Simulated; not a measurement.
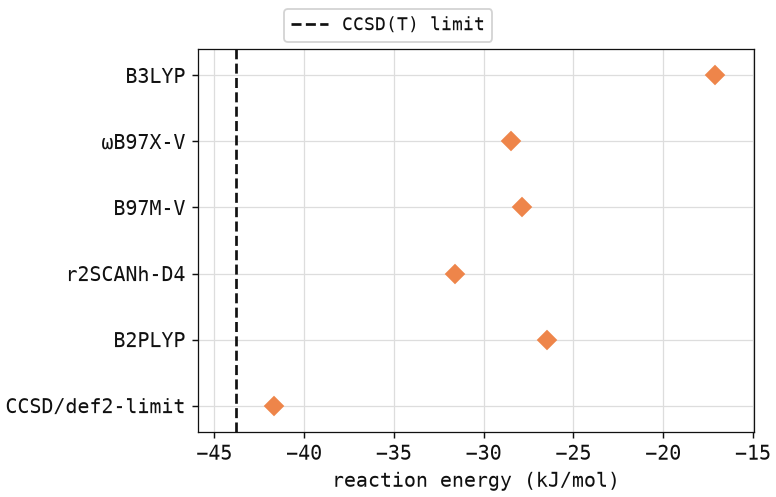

Electronic reaction energy of CH₄FN (NCF) + SiNH₄F (N[SiH2]F) → CH₇FN₂Si (NC[SiH](N)F) + HF (F) (SMILES in brackets) at several levels (functionals in def2-TZVPP unless a basis is named), isolated molecules at PBE0-D4 triple-zeta geometries, minima by their frequencies, no zero-point or thermal terms. The line is frozen-core CCSD(T) at the basis limit (MP2 extrapolated from triple and quadruple zeta, plus CCSD(T) less MP2 in a smaller set). B2PLYP holds a correlation term that converges slowly with the basis, so part of the distance to the limit is basis error. No dispersion term is added to B3LYP and B2PLYP. The limit lies 5.5 kJ/mol from CCSD(T)/def2-TZVPP, so the line itself is uncertain by a part of that.

Which level comes closest to the line (CCSD(T) limit), and which misses most?

Answer. Closest CCSD/def2-limit (−41.7 kJ/mol), against −43.8 kJ/mol; farthest B3LYP (−17.1 kJ/mol).

What range do the values span, the line included?

Answer. From −43.8 kJ/mol (CCSD(T) limit) to −17.1 kJ/mol (B3LYP).

Caveats: one conformer of each flexible molecule.
